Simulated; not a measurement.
# CCl2F2: a trial structure relaxed, part 2 of 3

Aim: relax CCl2F2 from this start, BaMn2P2 type (I4/mmm, No. 139), and see where it ends.

DFT PBE, scalar-relativistic, plane waves, PAW.

## (3) Rough relaxation on the coarse mesh

Input file input.yaml:

```yaml
crystal:
  lattice:
    - [-1.9871274123, 1.9871274123, 6.4289995373]
    - [1.9871274123, -1.9871274123, 6.4289995373]
    - [1.9871274123, 1.9871274123, -6.4289995373]
  atoms:
    - { symbol: C, position: [0.0, 0.0, 0.0], spin: 1.59 }
    - { symbol: Cl, position: [0.75, 0.25, 0.5], spin: -0.36 }
    - { symbol: Cl, position: [0.25, 0.75, 0.5], spin: -0.36 }
    - { symbol: F, position: [0.357, 0.357, 0.0], spin: -0.39 }
    - { symbol: F, position: [0.643, 0.643, 0.0], spin: -0.39 }
basis:
  ecutwfc: 420
kpoints:
  mp_grid: { grid: [6, 6, 6] }
hamiltonian:
  xc: pbe
scf:
  occupations: { method: gaussian, width: 0.1 }
  lower_state_search: "off"
output:
  forces: true
  stress: true
  eigenvalues: true
  populations: true
magnetization:
  spin_polarized: true
relax:
  adjacent_minimum: "off"
  f_tol: 0.04
  max_steps: 70
  cell: { stress_tol: 0.4 }
```

On the command line:

```sh
$ dft run input.yaml --threads 1 --pin off --max-ram 2560MiB --backend cpu --events-out ev --progress --plain --runs-dir out
```

Standard output:

```text
Warning: RAYON_NUM_THREADS=1 ignored (pool sized by the plan → 1); use --threads N
basis.fft_grid_basis auto: the FFT boxes are laid along the combinations [[1, 0, 1], [0, 1, 1], [0, 0, 1]] of the cell's own vectors, 3.974, 3.974 and 7.016 Å long. The dense box has 27×27×48 points. Along the cell's own vectors, as sized, it would have 48×48×48, 3.16 times as many. Of the 16 symmetry operations that the crystal satisfies within crystal.symmetry.tolerance (time reversal apart; of a slab, those that keep its plane) the dense box along the cell's own vectors carries 16, and the one as laid loses 12 of those. basis.fft_grid_basis: typed keeps the cell's own vectors: state it where this run's energies or levels are differenced outside the engine with another run's, or held beside a run that keeps those vectors.
Engine: dft, x86_64-unknown-linux-gnu
[... 5 set-up lines as earlier in the session ...]
  parameter kappa = 0.804
  parameter beta = 0.06672455060314922
  exchange = pbe_x(kappa = kappa, mu = beta*pi^2/3)
  correlation = pbe_c(beta = beta)
Crystal: 5 atoms, lattice volume = 101.544 Å³
Basis set: ecut = 420 eV, 1977 PW (Γ), FFT grids on a1+a3, a2+a3, a3, exchange–correlation on 54×54×96 points (8 copies of the dense FFT grid, shifted against one another)
Bands: 23, of which v1, the nominal top of the filled ones, is band 16 counted from 1 (15 counted from 0)
Symmetry: 16 space group operations
Space group: I4/mmm (ITA 139), of the structure as read, at distance tolerance 4.7e-5 Å
Magnetic group: BNS 139.531 (UNI 1191), of the structure as read, at distance tolerance 4.7e-5 Å
k-points: 30 of 216
Non-local potential: C, projectors of the file, l = 0: 2, l = 1: 2, l = 2: 1
Non-local potential: Cl, projectors of the file, l = 0: 2, l = 1: 2, l = 2: 2
Non-local potential: F, projectors of the file, l = 0: 2, l = 1: 2, l = 2: 1
PAW form: soft (Blöchl's): semilocal exchange-correlation on the pseudo side does not see the compensation charge
PAW one-centre angular grid: C, 110 points (default); XC on 64 Gauss nodes
PAW one-centre angular grid: Cl, 110 points (default); XC on 64 Gauss nodes
PAW one-centre angular grid: F, 110 points (default); XC on 64 Gauss nodes
Starting moments: Σ|m| = 3.09 μB on 5 of 5 sites
Initial wavefunctions: pseudopotential atomic-orbital guess
Functional: x = pbe(κ = 0.804, μ = 0.2195149727645171), c = pbe(β = 0.06672455060314922)
SCF iter   1: F=—  HF=-4012.887045 eV  |F-HF|=—  |Δ(HF+E_count)|=         —  Δρ=6.96e-2 (↑6.96e-2 ↓2.36e-2)  dr2=1.98e1  dr2_m=9.33e-1  M=1.442 μB ∫|m|=4.186 μB  β_m=0.30  ethr=3.10e-3  ⟨swp⟩=6.5  Hψ=6323  notcnv=0
preconditioner: auto → Kerker (q_TF=auto, 2.251 Å⁻¹)  [metal: Δε(μ)=0.014 eV  Ē_g=11.094 eV  σ=0.100 eV  W_gap=0.08  n_scr=24 (ndim 8)  ℏωp=20.8 eV  f_vac=0.104  D(μ)=8.45/eV (n_scr^D=118)]
spin=Collinear: Kerker preconditioning applied to the charge; magnetization (m = ρ↑ − ρ↓) channel mixes plain (no charge-response kernel on spin).
SCF iter   2: F=—  HF=-4011.442074 eV  |F-HF|=—  |Δ(HF+E_count)|=    1.44e0  Δρ=4.63e-2 (↑4.63e-2 ↓1.24e-2)  dr2=4.98e0  dr2_m=4.26e-1  M=-0.028 μB ∫|m|=1.833 μB  β_m=0.30  ethr=3.10e-3  ⟨swp⟩=2.4  Hψ=2921  notcnv=0  defer=106
SCF iter   3: F=—  HF=-4011.298343 eV  |F-HF|=—  |Δ(HF+E_count)|=   1.44e-1  Δρ=2.62e-2 (↑2.62e-2 ↓9.04e-3)  dr2=2.64e0  dr2_m=1.49e-1  M=0.697 μB ∫|m|=3.492 μB  β_m=1.00  ethr=3.10e-3  ⟨swp⟩=2.1  Hψ=2109  notcnv=0  defer=72
SCF iter   4: F=—  HF=-4011.210957 eV  |F-HF|=—  |Δ(HF+E_count)|=   8.74e-2  Δρ=1.70e-2 (↑1.70e-2 ↓5.63e-3)  dr2=4.04e-1  dr2_m=9.13e-2  M=0.111 μB ∫|m|=2.751 μB  β_m=0.30  ethr=3.10e-3  ⟨swp⟩=1.5  Hψ=1697  notcnv=0  defer=85
SCF iter   5: F=—  HF=-4011.209518 eV  |F-HF|=—  |Δ(HF+E_count)|=   1.44e-3  Δρ=1.03e-2 (↑1.03e-2 ↓4.05e-3)  dr2=4.53e-1  dr2_m=1.07e-2  M=0.303 μB ∫|m|=3.315 μB  β_m=1.00  ethr=1.26e-3  ⟨swp⟩=2.0  Hψ=2010  notcnv=0  defer=72
SCF iter   6: F=—  HF=-4011.204102 eV  |F-HF|=—  |Δ(HF+E_count)|=   5.42e-3  Δρ=4.21e-3 (↑4.21e-3 ↓2.54e-3)  dr2=4.59e-2  dr2_m=5.31e-3  M=0.156 μB ∫|m|=3.139 μB  β_m=0.30  ethr=1.26e-3  ⟨swp⟩=1.1  Hψ=1369  notcnv=0  defer=72
SCF iter   7: F=—  HF=-4011.257498 eV  |F-HF|=—  |Δ(HF+E_count)|=   5.34e-2  Δρ=2.47e-2 (↑2.47e-2 ↓4.24e-3)  dr2=1.66e0  dr2_m=1.35e-1  M=-0.079 μB ∫|m|=2.413 μB  β_m=0.30  ethr=1.44e-4  ⟨swp⟩=1.3  Hψ=1379  notcnv=0  defer=74
SCF iter   8: F=—  HF=-4011.211363 eV  |F-HF|=—  |Δ(HF+E_count)|=   4.61e-2  Δρ=2.22e-3 (↑2.22e-3 ↓1.27e-3)  dr2=1.11e-2  dr2_m=1.69e-3  M=0.122 μB ∫|m|=2.959 μB  β_m=0.30  ethr=1.44e-4  ⟨swp⟩=1.9  Hψ=2357  notcnv=0  defer=64
SCF iter   9: F=—  HF=-4011.214244 eV  |F-HF|=—  |Δ(HF+E_count)|=   2.88e-3  Δρ=4.69e-3 (↑4.69e-3 ↓1.20e-3)  dr2=3.59e-2  dr2_m=6.95e-3  M=0.170 μB ∫|m|=3.101 μB  β_m=1.00  ethr=3.48e-5  ⟨swp⟩=1.0  Hψ=1357  notcnv=0  defer=64
SCF iter  10: F=—  HF=-4011.217184 eV  |F-HF|=—  |Δ(HF+E_count)|=   2.94e-3  Δρ=4.08e-3 (↑4.08e-3 ↓9.10e-4)  dr2=2.49e-2  dr2_m=4.23e-3  M=0.092 μB ∫|m|=2.985 μB  β_m=0.30  ethr=3.48e-5  ⟨swp⟩=1.6  Hψ=1827  notcnv=0  defer=64
SCF iter  11: F=—  HF=-4011.221701 eV  |F-HF|=—  |Δ(HF+E_count)|=   4.52e-3  Δρ=6.55e-3 (↑6.55e-3 ↓1.34e-3)  dr2=1.18e-1  dr2_m=8.47e-3  M=0.062 μB ∫|m|=2.882 μB  β_m=0.30  ethr=3.48e-5  ⟨swp⟩=1.0  Hψ=1630  notcnv=0  defer=64
SCF iter  12: F=—  HF=-4011.228313 eV  |F-HF|=—  |Δ(HF+E_count)|=   6.61e-3  Δρ=9.30e-3 (↑9.30e-3 ↓2.15e-3)  dr2=2.76e-1  dr2_m=1.35e-2  M=0.040 μB ∫|m|=2.778 μB  β_m=0.30  ethr=3.48e-5  ⟨swp⟩=1.0  Hψ=1305  notcnv=0  defer=64
SCF iter  13: F=—  HF=-4011.223440 eV  |F-HF|=—  |Δ(HF+E_count)|=   4.87e-3  Δρ=6.26e-3 (↑6.26e-3 ↓2.16e-3)  dr2=1.48e-1  dr2_m=4.59e-3  M=0.068 μB ∫|m|=2.830 μB  β_m=1.00  ethr=3.48e-5  ⟨swp⟩=1.5  Hψ=1335  notcnv=0  defer=64
SCF iter  14: F=—  HF=-4011.226187 eV  |F-HF|=—  |Δ(HF+E_count)|=   2.75e-3  Δρ=7.93e-3 (↑7.93e-3 ↓3.71e-3)  dr2=2.65e-1  dr2_m=4.93e-3  M=0.066 μB ∫|m|=2.734 μB  β_m=0.30  ethr=3.48e-5  ⟨swp⟩=2.0  Hψ=1894  notcnv=0  defer=64
SCF iter  15: F=—  HF=-4011.227955 eV  |F-HF|=—  |Δ(HF+E_count)|=   1.77e-3  Δρ=8.83e-3 (↑8.83e-3 ↓4.23e-3)  dr2=3.21e-1  dr2_m=5.76e-3  M=0.066 μB ∫|m|=2.697 μB  β_m=0.30  ethr=3.48e-5  ⟨swp⟩=1.0  Hψ=1693  notcnv=0  defer=68
Mixer restart at iter 15: flushing history
spin-set hold released at iteration 15 (site moments contracting): the magnetisation degrees of freedom join the quasi-Newton model from the next iteration; the mixer history was flushed
SCF iter  16: F=—  HF=-4011.234526 eV  |F-HF|=—  |Δ(HF+E_count)|=   6.57e-3  Δρ=1.77e-2 (↑1.77e-2 ↓4.00e-3)  dr2=6.34e-1  dr2_m=7.96e-2  M=0.299 μB ∫|m|=3.314 μB  β_m=0.15  ethr=3.48e-5  ⟨swp⟩=2.0  Hψ=2161  notcnv=0  defer=68
SCF iter  17: F=—  HF=-4011.219122 eV  |F-HF|=—  |Δ(HF+E_count)|=   1.54e-2  Δρ=7.79e-3 (↑7.79e-3 ↓2.75e-3)  dr2=6.03e-2  dr2_m=1.87e-2  M=0.193 μB ∫|m|=3.057 μB  β_m=0.10  ethr=3.48e-5  ⟨swp⟩=1.1  Hψ=1860  notcnv=0  defer=68
SCF iter  18: F=—  HF=-4011.219499 eV  |F-HF|=—  |Δ(HF+E_count)|=   3.77e-4  Δρ=5.50e-3 (↑5.50e-3 ↓2.36e-3)  dr2=2.38e-2  dr2_m=8.79e-3  M=0.156 μB ∫|m|=3.017 μB  β_m=0.14  ethr=3.48e-5  ⟨swp⟩=1.0  Hψ=1337  notcnv=0  defer=68
SCF iter  19: F=—  HF=-4011.219682 eV  |F-HF|=—  |Δ(HF+E_count)|=   1.84e-4  Δρ=2.69e-3 (↑2.69e-3 ↓1.09e-3)  dr2=7.36e-3  dr2_m=2.49e-3  M=0.142 μB ∫|m|=3.039 μB  β_m=0.27  ethr=3.48e-5  ⟨swp⟩=1.5  Hψ=1342  notcnv=0  defer=68
SCF iter  20: F=—  HF=-4011.219568 eV  |F-HF|=—  |Δ(HF+E_count)|=   1.14e-4  Δρ=1.06e-3 (↑1.06e-3 ↓5.88e-4)  dr2=5.50e-4  dr2_m=5.33e-4  M=0.121 μB ∫|m|=3.039 μB  β_m=0.64  ethr=2.30e-5  ⟨swp⟩=1.2  Hψ=1615  notcnv=0  defer=76
SCF iter  21: F=—  HF=-4011.221163 eV  |F-HF|=—  |Δ(HF+E_count)|=   1.60e-3  Δρ=1.85e-3 (↑1.85e-3 ↓2.35e-4)  dr2=6.55e-3  dr2_m=9.47e-4  M=0.114 μB ∫|m|=3.095 μB  β_m=0.64  ethr=1.72e-6  ⟨swp⟩=2.0  Hψ=1980  notcnv=0  defer=76
SCF iter  22: F=—  HF=-4011.221297 eV  |F-HF|=—  |Δ(HF+E_count)|=   1.34e-4  Δρ=9.86e-4 (↑9.86e-4 ↓9.81e-5)  dr2=2.23e-3  dr2_m=2.32e-4  M=0.094 μB ∫|m|=3.100 μB  β_m=0.82  ethr=1.72e-6  ⟨swp⟩=2.5  Hψ=1954  notcnv=0  defer=76
SCF iter  23: F=—  HF=-4011.221251 eV  |F-HF|=—  |Δ(HF+E_count)|=   4.58e-5  Δρ=3.69e-4 (↑3.69e-4 ↓4.52e-5)  dr2=3.49e-4  dr2_m=3.00e-5  M=0.082 μB ∫|m|=3.097 μB  β_m=0.91  ethr=1.72e-6  ⟨swp⟩=1.5  Hψ=1334  notcnv=0  defer=76
SCF iter  24: F=—  HF=-4011.221255 eV  |F-HF|=—  |Δ(HF+E_count)|=   3.85e-6  Δρ=4.78e-5 (↑4.78e-5 ↓2.55e-5)  dr2=1.80e-6  dr2_m=1.05e-6  M=0.079 μB ∫|m|=3.088 μB  β_m=0.95  ethr=1.09e-6  ⟨swp⟩=1.5  Hψ=1334  notcnv=0  defer=76
SCF iter  25: F=—  HF=-4011.221288 eV  |F-HF|=—  |Δ(HF+E_count)|=   3.28e-5  Δρ=6.90e-5 (↑6.90e-5 ↓5.64e-6)  dr2=1.13e-5  dr2_m=1.18e-6  M=0.079 μB ∫|m|=3.090 μB  β_m=0.95  ethr=5.63e-9  ⟨swp⟩=2.1  Hψ=2078  notcnv=0  defer=76
SCF iter  26: F=—  HF=-4011.221288 eV  |F-HF|=—  |Δ(HF+E_count)|=   7.81e-8  Δρ=5.96e-6 (↑5.96e-6 ↓2.84e-6)  dr2=1.01e-7  dr2_m=7.05e-9  M=0.078 μB ∫|m|=3.089 μB  β_m=0.98  ethr=5.63e-9  ⟨swp⟩=2.4  Hψ=2059  notcnv=0  defer=76
SCF iter  27: F=—  HF=-4011.221288 eV  |F-HF|=—  |Δ(HF+E_count)|=   3.50e-8  Δρ=8.39e-6 (↑8.39e-6 ↓2.83e-6)  dr2=1.42e-7  dr2_m=9.25e-9  M=0.078 μB ∫|m|=3.089 μB  β_m=0.98  ethr=3.13e-10  ⟨swp⟩=7.2  Hψ=4998  notcnv=0
iter 28 did not close the SCF: its close was put off for a magnetic moment that had not settled (scf_convergence_deferred on its scf_iter line)
SCF iter  28: F=-4011.221288 eV  HF=-4011.221288 eV  |F-HF|=5.48e-8  |Δ(HF+E_count)|=   5.75e-9  Δρ=5.25e-6 (↑5.25e-6 ↓9.82e-7)  dr2=6.32e-8  dr2_m=5.09e-9  M=0.078 μB ∫|m|=3.089 μB  β_m=0.82  ethr=3.13e-10  ⟨swp⟩=2.0  Hψ=4113  notcnv=0
SCF iter  29: F=-4011.221288 eV  HF=-4011.221288 eV  |F-HF|=4.31e-9  |Δ(HF+E_count)|=   1.38e-9  Δρ=1.55e-6 (↑1.55e-6 ↓3.49e-7)  dr2=5.19e-9  dr2_m=4.20e-10  M=0.078 μB ∫|m|=3.089 μB  ethr=1.97e-10  ⟨swp⟩=1.4  Hψ=2953  notcnv=0
SCF 1 converged in 29 iterations: F = -4011.221288 eV  dr2 = 5.19e-9
relax step   1: F+E_penalty+E_count = -4011.22128756 eV  Δ(F+E_penalty+E_count) = +0.000e0 eV  max|allowed force component| = 1.539e0 eV/Å  Δτ_max = 0.0000 Å  P = +1.915 GPa  Ω = 101.544 Å³  (29 SCF iters, dr2 threshold 1.00e-7 eV, accepted)
[... from here on, the SCF cycles and remarks between the steps are left out, and one step in 2 is shown ...]
relax step   2: F+E_penalty+E_count = -4011.78068246 eV  Δ(F+E_penalty+E_count) = -5.594e-1 eV  max|allowed force component| = 1.216e0 eV/Å  Δτ_max = 0.1948 Å  P = -0.843 GPa  Ω = 99.850 Å³  energy of the carried Pulay correction = +3.036e-3 eV  (14 SCF iters, dr2 threshold 5.00e-7 eV, accepted)
relax step   4: F+E_penalty+E_count = -4012.94660735 eV  Δ(F+E_penalty+E_count) = -6.085e-1 eV  max|allowed force component| = 8.949e-1 eV/Å  Δτ_max = 0.1950 Å  P = -3.259 GPa  Ω = 91.415 Å³  energy of the carried Pulay correction = +1.895e-2 eV  (12 SCF iters, dr2 threshold 5.00e-7 eV, accepted)
relax step   6: F+E_penalty+E_count = -4013.64403439 eV  Δ(F+E_penalty+E_count) = -1.380e-1 eV  max|allowed force component| = 6.252e-1 eV/Å  Δτ_max = 0.1913 Å  P = +5.039 GPa  Ω = 81.156 Å³  energy of the carried Pulay correction = +4.029e-2 eV  (14 SCF iters, dr2 threshold 5.00e-7 eV, accepted)
relax step   8: F+E_penalty+E_count = -4013.94894908 eV  Δ(F+E_penalty+E_count) = -8.390e-2 eV  max|allowed force component| = 3.069e-1 eV/Å  Δτ_max = 0.0600 Å  P = -3.056 GPa  Ω = 87.528 Å³  energy of the carried Pulay correction = +2.676e-2 eV  (12 SCF iters, dr2 threshold 5.00e-7 eV, accepted)
relax step  10: F+E_penalty+E_count = -4014.01937114 eV  Δ(F+E_penalty+E_count) = -2.055e-2 eV  max|allowed force component| = 1.258e-1 eV/Å  Δτ_max = 0.0044 Å  P = -0.010 GPa  Ω = 83.044 Å³  energy of the carried Pulay correction = +3.619e-2 eV  (10 SCF iters, dr2 threshold 5.00e-7 eV, accepted)
relax step  12: F+E_penalty+E_count = -4014.02421185 eV  Δ(F+E_penalty+E_count) = -2.242e-3 eV  max|allowed force component| = 1.361e-2 eV/Å  Δτ_max = 0.0085 Å  P = +0.038 GPa  Ω = 82.782 Å³  energy of the carried Pulay correction = +3.675e-2 eV  (8 SCF iters, dr2 threshold 5.00e-7 eV, accepted)
relax step  14: F+E_penalty+E_count = -4014.13181405 eV  Δ(F+E_penalty+E_count) = -3.339e-2 eV  max|allowed force component| = 3.412e-2 eV/Å  Δτ_max = 0.0348 Å  P = +0.737 GPa  Ω = 85.197 Å³  energy of the carried Pulay correction = -5.802e-3 eV  (11 SCF iters, dr2 threshold 5.00e-7 eV, accepted)
relax step  16: F+E_penalty+E_count = -4014.15446226 eV  Δ(F+E_penalty+E_count) = -2.003e-2 eV  max|allowed force component| = 1.986e-4 eV/Å  Δτ_max = 0.0000 Å  P = +0.372 GPa  Ω = 87.337 Å³  stress off target by 8.69e-1 GPa  SCF on the basis re-selected at this cell (its energy is not comparable with the rows above)  (8 SCF iters)
relax step  18: F+E_penalty+E_count = -4014.16032602 eV  Δ(F+E_penalty+E_count) = -4.116e-3 eV  max|allowed force component| = 1.463e-3 eV/Å  Δτ_max = 0.0000 Å  P = +0.206 GPa  Ω = 88.844 Å³  stress off target by 4.04e-1 GPa  SCF on the basis re-selected at this cell (its energy is not comparable with the rows above)  (7 SCF iters)
relax step  20: F+E_penalty+E_count = -4014.16209619 eV  Δ(F+E_penalty+E_count) = -2.886e-3 eV  max|allowed force component| = 1.968e-3 eV/Å  Δτ_max = 0.0000 Å  P = +0.054 GPa  Ω = 90.042 Å³  stress off target by 1.39e-1 GPa  SCF on the basis re-selected at this cell (its energy is not comparable with the rows above)  (7 SCF iters)
[... 1 line left out ...]
SCF converged after 7 iterations
Magnetization: 0.2662 μB (16.1331 up, 15.8669 down)
Absolute magnetization: 0.6884 μB (∫|ρ↑−ρ↓|, with the PAW one-centre terms)
Spin contamination: 0.0553 ħ² per cell (⟨S²⟩ above its minimum at these occupations)
Per-site moments (μB) at R_I (Å): [(0.4002210611453821, 1.0855567791148122), (-0.0006338209546064259, 0.9695076189913046), (-0.0006338209546065567, 0.9695076189913046), (-0.10295011325293989, 0.9767056821784892), (-0.10295011325293996, 0.9767056821784892)]
Free energy (F): -4014.162096 eV
Harris-Foulkes:  -4014.162096 eV  (|F-HF|=9.37e-11)
Internal energy: -4014.149955 eV  (E = F + TS)
E sigma→0 (E₀):  -4014.156026 eV
Entropy (-TS):   -0.012141 eV (-2.428 meV/atom)
Fermi energy:    1.251901 eV
--- Per-component energies (eV) ---
  E_band       = -180.306422
  E_kinetic    = 789.901780
  E_local      = -1903.383404  (includes V_loc(G=0)·N_el)
  E_nonlocal   = 234.660824
  E_hartree    = 658.544011
  E_xc         = -412.046592
  E_vxc        = -494.728080  (∫ρ·V_xc dr)
  E_paw        = -1811.786700  (= ΣΔE_a)
  E_vpaw       = -123.850139  (= ΣTr[D̂ρ^β])
  E_aug_tail   = 0.004194  (compensation charges beyond the density's cutoff)
  E_ewald      = -1570.044069
  E_smearing   = -0.012141  (= −TS)
  E_closure    = -0.000000  (closes the sum)
  Σ components = -4014.162096   (vs F -4014.162096, Δ=0.00e0)
--- Forces (eV/Å), atoms counted from 1 ---
  atom   1  C      0.00000000     0.00000000     0.00000000
  atom   2  Cl    -0.00000000    -0.00000000     0.00000000
  atom   3  Cl     0.00000000    -0.00000000    -0.00000000
  atom   4  F     -0.00000000     0.00000000    -0.00196792
  atom   5  F      0.00000000    -0.00000000     0.00196792
  max |Σ_I F_I| component: 2.71e-19 eV/Å
--- Stress (GPa, compression-positive) ---
        0.011513       0.000000       0.000000
        0.000000       0.011513      -0.000000
        0.000000       0.000000       0.138841
  P = ⅓ Tr σ = 0.0540 GPa (0.540 kbar)
--- Band table (eV; the first three rows and the last of 60) ---
  k-point 0 ↑: bands = ["-19.1013", "-18.6815", "-17.5918", "-10.8186", "-7.9702", "-5.0168", "-5.0168", "-3.9922", "-0.7803", "-0.6638", "-0.6638", "0.1190", "0.1190", "0.4227", "0.9196", "0.9572", "2.4397", "2.4397", "3.1520", "3.1520", "5.9881", "8.4981", "10.5559"]
  k-point 1 ↑: bands = ["-19.0568", "-18.6546", "-17.0191", "-12.1228", "-7.9185", "-5.8053", "-3.4949", "-2.6509", "-1.0571", "-0.9971", "-0.5474", "-0.3650", "-0.1147", "-0.0042", "0.2816", "0.7514", "1.3551", "1.8254", "2.3435", "3.4958", "8.0482", "9.1676", "10.7706"]
  k-point 2 ↑: bands = ["-18.9772", "-18.6037", "-15.4848", "-13.6887", "-7.6363", "-6.9911", "-5.0998", "-2.2440", "-1.6429", "-1.1984", "-0.7452", "-0.6992", "-0.6248", "-0.2492", "0.7903", "1.3494", "1.7961", "1.8535", "2.2315", "4.2949", "9.0141", "10.3983", "11.1027"]
  k-point 29 ↓: bands = ["-19.2696", "-18.8693", "-17.5907", "-10.8195", "-7.2817", "-5.0177", "-5.0177", "-4.0240", "-0.7620", "-0.7620", "-0.6639", "-0.0907", "-0.0907", "0.4554", "0.9563", "1.8371", "2.7489", "2.7489", "3.1506", "3.1506", "5.9785", "9.0041", "10.5553"]
--- Relaxed structure (16 steps of the walk, 16 accepted, 4 SCFs on fresh bases) ---
  F+E_penalty+E_count = -4014.16209619 eV   max|allowed force component| = 1.968e-3 eV/Å   (the final SCF, on the basis selected at the relaxed cell)
  cell:  # Å, volume = 90.0417 Å³
    - [-1.6619282710321819, 1.6619282710321819, 8.150025900513548]
    - [1.6619282710321819, -1.6619282710321819, 8.150025900513548]
    - [1.6619282710321819, 1.6619282710321819, -8.150025900513548]
  atoms:
    - { symbol: C, position: [1.5919846391156406e-18, 1.5919846391156383e-18, -1.6528697914559808e-33] }
    - { symbol: Cl, position: [0.75, 0.24999999999999997, 0.4999999999999999] }
    - { symbol: Cl, position: [0.24999999999999997, 0.75, 0.4999999999999999] }
    - { symbol: F, position: [0.4273692077902925, 0.4273692077902925, -3.9596831111912e-34] }
    - { symbol: F, position: [0.5726307922097074, 0.5726307922097074, -9.849793386270052e-34] }
--- Löwdin populations: 5 sites ---
  site symbol       q [e]    m [muB]
     0      C      3.5040     0.4803
     1     Cl      6.8060    -0.0008
     2     Cl      6.8060    -0.0008
     3      F      7.3625    -0.1100
     4      F      7.3625    -0.1100
  spilling = 0.004972 (of n_electrons = 32.000000)
```

Run time: 3 min. Hardware: 1 thread of Oxide Virtual Turin-like (Zen 5), shared host; peak memory 0.47 GiB.

Relaxation path:

```
step  energy from step 1 (eV/cell)  largest force component (eV/Å)  pressure (GPa)  volume (Å³)
   1                        0.0000                          1.5392            1.92       101.54
   2                       -0.5594                          1.2159           -0.84        99.85
   3                       -1.1168                          0.9829           -2.60        96.48
   4                       -1.7253                          0.8949           -3.26        91.41
   5                       -2.2847                          0.4327           -1.61        85.97
   6                       -2.4227                          0.6252            5.04        81.16
   7                       -2.6438                          0.2618           -1.45        86.32
   8                       -2.7277                          0.3069           -3.06        87.53
   9                       -2.7775                          0.0639           -1.92        85.93
  10                       -2.7981                          0.1258           -0.01        83.04
  11                       -2.8007                          0.1464            0.30        82.39
  12                       -2.8029                          0.0136            0.04        82.78
  13                       -2.8771                          0.0352            0.95        82.78
  14                       -2.9105                          0.0341            0.74        85.20
  15                       -2.9131                          0.0016           -0.01        87.34
  16                       -2.9332                          0.0002            0.37        87.34
  17                       -2.9349                          0.0021            0.17        88.84
  18                       -2.9390                          0.0015            0.21        88.84
  19                       -2.9379                          0.0016            0.03        90.04
  20                       -2.9408                          0.0020            0.05        90.04
```

Step 1 is the start. Steps 13, 16, 18, 20 each repeat the geometry before them on a plane-wave basis chosen anew, so the energy can jump there without any move. The walk judges its steps with a correction for the finite basis (Pulay term) that this column leaves out, so accepted steps can climb here and lower ones be refused.

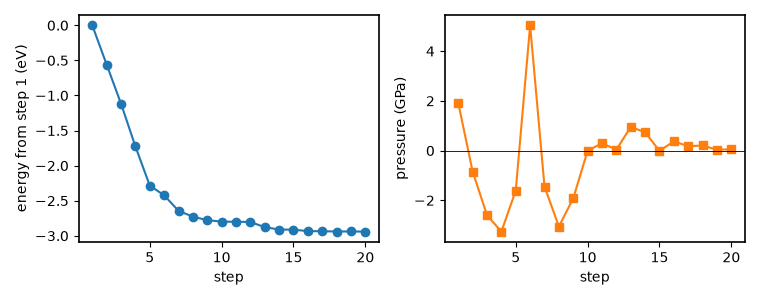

Energy and pressure along the relaxation.

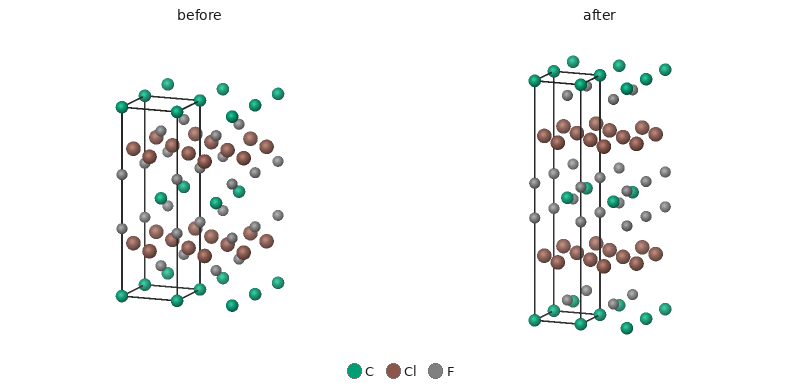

The structure before (left) and after (right) the relaxation, drawn at the same scale.

Lengths and angles in the start's conventional setting:

|  | before | after | change |
| --- | --- | --- | --- |
| a (Å) | 3.974 | 3.324 | -16.4 % |
| b (Å) | 3.974 | 3.324 | -16.4 % |
| c (Å) | 12.858 | 16.300 | +26.8 % |
| volume (Å³/atom) | 20.31 | 18.01 | -11.3 % |
| shortest distance (Å) | 2.417 | 2.350 | -2.8 % |
| space group (0.01 Å) | I4/mmm | I4/mmm | same |

Forces and stress were held to the start's 16 operations: a distortion of lower symmetry was not tested.

By site:

| atom | moment in the atom's sphere (μB) | Löwdin electrons |
| --- | --- | --- |
| C1 | 0.40 | 3.50 |
| Cl2 | 0.00 | 6.81 |
| Cl3 | 0.00 | 6.81 |
| F4 | -0.10 | 7.36 |
| F5 | -0.10 | 7.36 |

The Löwdin counts miss 0.16 of the 32 electrons, which the atomic orbitals do not span, so they are no charges.

(Part 2 of 3 ends here.)
